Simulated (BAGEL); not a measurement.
# C2HO (SMILES [CH]=C=O): ROHF/6-31G(d) (density fitting with qzvpp-jkfit, spherical functions)

Aim: the energy change on altering one bond length of C2HO at ROHF/6-31G* (density fitting with qzvpp-jkfit, spherical functions), from 2 runs. 

The results are computed with BAGEL 1.2.2.

4 further runs of the same task are left out: 2 that didn't finish, 2 set aside as unsound or not needed. Runs told in other sessions of the task aren't counted.

## 1. The structure to begin with

The species is C2HO (4 atoms), meant as a doublet with charge 0. SMILES: `[CH]=C=O`. The coordinates come from a GFN2-xTB relaxation.

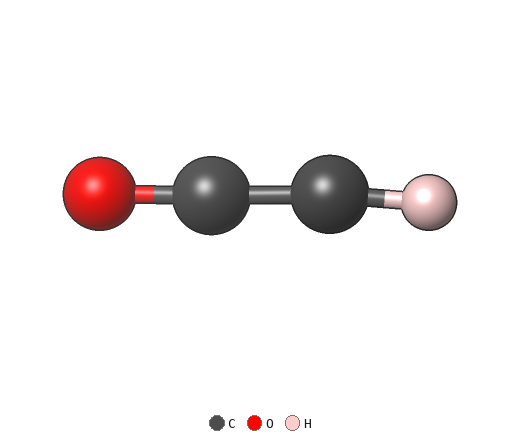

The structure, seen from a chosen angle (carbon dark grey, oxygen red, hydrogen pink).

## 2. A single-point energy at ROHF/6-31G(d) (density fitting with qzvpp-jkfit, spherical functions)

calc.json reads:

```json
{ "bagel": [

{
  "title": "molecule",
  "basis": "6-31gs.json",
  "df_basis": "qzvpp-jkfit",
  "angstrom": "true",
  "geometry": [
    { "atom": "C", "xyz": [   -0.171760,    0.572650,   -0.276810 ] },
    { "atom": "C", "xyz": [    0.131610,   -0.508290,    0.271360 ] },
    { "atom": "O", "xyz": [    0.396050,   -1.519020,    0.814760 ] },
    { "atom": "H", "xyz": [   -0.355890,    1.454670,   -0.809310 ] }
  ]
},
{
  "title": "rohf",
  "nopen": 1
},
{
  "title": "print",
  "file": "orbitals.molden",
  "orbitals": "true"
}

]}
```

The basis set 6-31G* is read from a file made from the Basis Set Exchange's data (not shown).

The run is started by

```console
$ BAGEL_NUM_THREADS=1 BAGEL calc.json > calc.out
```

What it wrote, cut to the lines that bear on the results:

```text
* using 1 threads per process

  ===============================================================
  ===============================================================

  *** Geometry ***

  { "atom" : "C", "xyz" : [     -0.324579,      1.082152,     -0.523095 ] },
  { "atom" : "C", "xyz" : [      0.248707,     -0.960529,      0.512796 ] },
  { "atom" : "O", "xyz" : [      0.748426,     -2.870532,      1.539673 ] },
  { "atom" : "H", "xyz" : [     -0.672535,      2.748928,     -1.529374 ] },

  Number of auxiliary basis functions:      245

  Since a DF basis is specified, we compute 2- and 3-index integrals:
    o Being stored without compression. Storage requirement is 0.004 GB

  Number of basis functions:       44
  Number of electrons      :       21

    * METHOD: MOLECULE                             0.05

  *** Open-shell HF ***

  === Nuclear Repulsion ===
    52.9221276959

      * DIIS with orbital gradients will be used.

  === ROHF iteration (6-31gs.json) ===
      0       -150.94702805          0.05693457           0.01
      1       -150.99267898          0.05007231           0.01
      2       -151.01413408          0.04149911           0.01
      3       -151.07159120          0.00185735           0.01
      4       -151.07166957          0.00055079           0.01
      5       -151.07174310          0.00035098           0.01
      6       -151.07177188          0.00017370           0.01
      7       -151.07178681          0.00007233           0.01
      8       -151.07179954          0.00002295           0.01
      9       -151.07180548          0.00001754           0.01
     10       -151.07180716          0.00000447           0.01
     11       -151.07180678          0.00000248           0.01
     12       -151.07180704          0.00000119           0.01
     13       -151.07180699          0.00000040           0.01
     14       -151.07180705          0.00000018           0.01
     15       -151.07180707          0.00000006           0.01
     16       -151.07180708          0.00000003           0.01
     17       -151.07180709          0.00000002           0.01
     18       -151.07180708          0.00000002           0.01
     19       -151.07180709          0.00000002           0.01
     20       -151.07180709          0.00000002           0.01
     21       -151.07180709          0.00000002           0.01
     22       -151.07180709          0.00000002           0.01
     23       -151.07180709          0.00000002           0.01
     24       -151.07180709          0.00000002           0.01
     25       -151.07180709          0.00000002           0.01
     26       -151.07180709          0.00000002           0.01
[... 11 lines of this table left out ...]
     38       -151.07180709          0.00000002           0.01
     39       -151.07180709          0.00000006           0.01
     40       -151.07180709          0.00000003           0.01
     41       -151.07180709          0.00000007           0.01
     42       -151.07180709          0.00000002           0.01
     43       -151.07180709          0.00000006           0.01
     44       -151.07180709          0.00000002           0.01
     45       -151.07180709          0.00000007           0.01
     46       -151.07180708          0.00000014           0.01
     47       -151.07180709          0.00000002           0.01
     48       -151.07180709          0.00000004           0.01
     49       -151.07180709          0.00000002           0.01
     50       -151.07180709          0.00000001           0.01
    * SCF iteration converged.

    * S^2 (ROHF) is 0.7500

    * Permanent dipole moment:
           (    0.196047,    -0.903124,     0.539858) a.u.

    * METHOD: ROHF                                 0.68

    * METHOD: PRINT                                0.00

  ===============================================================
```

Wall time 0.91 s (1 thread of Arm Neoverse V2, shared host).

## 3. The distorted shape

input.json reads:

```json
{ "bagel": [

{
  "title": "molecule",
  "basis": "6-31gs.json",
  "df_basis": "qzvpp-jkfit",
  "angstrom": true,
  "geometry": [
    { "atom": "C", "xyz": [   -0.079701,    0.131669,   -0.010577 ] },
    { "atom": "C", "xyz": [    0.223669,   -0.949271,    0.537593 ] },
    { "atom": "O", "xyz": [    0.488109,   -1.960001,    1.080993 ] },
    { "atom": "H", "xyz": [   -0.355890,    1.454670,   -0.809310 ] }
  ]
},
{ "title": "rohf", "nopen": 1 },
{ "title": "print", "file": "orbitals.molden", "orbitals": true }

]}
```

The basis set 6-31G* is read from a file made from the Basis Set Exchange's data (not shown).

The run is started by

```console
$ BAGEL_NUM_THREADS=1 BAGEL input.json > input.out
```

What it wrote:

```text
* using 1 threads per process

  ===============================================================
  ===============================================================

  *** Geometry ***

  { "atom" : "C", "xyz" : [     -0.150613,      0.248818,     -0.019988 ] },
  { "atom" : "C", "xyz" : [      0.422673,     -1.793862,      1.015904 ] },
  { "atom" : "O", "xyz" : [      0.922392,     -3.703865,      2.042781 ] },
  { "atom" : "H", "xyz" : [     -0.672535,      2.748928,     -1.529374 ] },

  Number of auxiliary basis functions:      245

  Since a DF basis is specified, we compute 2- and 3-index integrals:
    o Being stored without compression. Storage requirement is 0.004 GB

  Number of basis functions:       44
  Number of electrons      :       21

    * METHOD: MOLECULE                             0.04

  *** Open-shell HF ***

  === Nuclear Repulsion ===
    51.4943768562

      * DIIS with orbital gradients will be used.

  === ROHF iteration (6-31gs.json) ===
      0       -150.82576857          0.05762973           0.01
      1       -150.88673867          0.05186391           0.01
      2       -150.90963831          0.04354220           0.01
      3       -150.97442302          0.00230656           0.01
      4       -150.97465587          0.00069353           0.01
      5       -150.97475766          0.00041740           0.01
      6       -150.97479760          0.00022226           0.01
      7       -150.97481476          0.00012088           0.01
      8       -150.97482852          0.00004835           0.01
      9       -150.97483756          0.00001924           0.01
     10       -150.97484011          0.00000959           0.01
     11       -150.97484147          0.00000325           0.01
     12       -150.97484125          0.00000159           0.01
     13       -150.97484140          0.00000075           0.01
     14       -150.97484141          0.00000021           0.01
     15       -150.97484146          0.00000010           0.01
     16       -150.97484146          0.00000006           0.01
     17       -150.97484146          0.00000005           0.01
     18       -150.97484146          0.00000005           0.01
     19       -150.97484146          0.00000004           0.01
     20       -150.97484146          0.00000004           0.01
     21       -150.97484146          0.00000004           0.01
     22       -150.97484146          0.00000004           0.01
     23       -150.97484146          0.00000004           0.01
     24       -150.97484146          0.00000004           0.01
     25       -150.97484146          0.00000004           0.01
     26       -150.97484146          0.00000004           0.01
     27       -150.97484146          0.00000004           0.01
     28       -150.97484146          0.00000004           0.01
     29       -150.97484146          0.00000005           0.01
     30       -150.97484146          0.00000005           0.01
     31       -150.97484146          0.00000009           0.01
     32       -150.97484146          0.00000005           0.01
     33       -150.97484146          0.00000007           0.01
     34       -150.97484146          0.00000005           0.01
     35       -150.97484146          0.00000006           0.01
     36       -150.97484146          0.00000025           0.01
     37       -150.97484146          0.00000060           0.01
     38       -150.97484147          0.00000005           0.01
     39       -150.97484146          0.00000015           0.01
     40       -150.97484146          0.00000039           0.01
     41       -150.97484147          0.00000033           0.01
     42       -150.97484145          0.00000094           0.01
     43       -150.97484147          0.00000005           0.01
     44       -150.97484147          0.00000009           0.01
     45       -150.97484147          0.00000014           0.01
     46       -150.97484147          0.00000011           0.01
     47       -150.97484147          0.00000007           0.01
     48       -150.97484147          0.00000004           0.01
     49       -150.97484147          0.00000007           0.01
     50       -150.97484147          0.00000004           0.01
     51       -150.97484147          0.00000000           0.01
    * SCF iteration converged.

    * S^2 (ROHF) is 0.7500

    * Permanent dipole moment:
           (    0.249389,    -1.179188,     0.712687) a.u.

    * METHOD: ROHF                                 0.69

    * METHOD: PRINT                                0.00

  ===============================================================
```

It took 0.89 s on 1 thread of Arm Neoverse V2, shared host.

## 4. Summary of results

Level: ROHF/6-31G* (density fitting with qzvpp-jkfit, spherical functions).

| quantity | value |
| --- | --- |
| first shape: total energy | -151.07181 Eh |
| first shape: dipole moment | 2.72 D |
| first shape: ⟨S²⟩ | 0.750 |
| distorted shape: total energy | -150.97484 Eh |
| distorted shape: dipole moment | 3.56 D |
| distorted shape: ⟨S²⟩ | 0.750 |
| energy change with the C1–H4 bond stretched from 1.047 to 1.570 Å | 2.639 eV |

What this shows: With the C1–H4 bond stretched from 1.047 to 1.570 Å the energy rises by 2.64 eV (61 kcal/mol). The first shape isn't relaxed at this level, so the change isn't measured from a minimum.
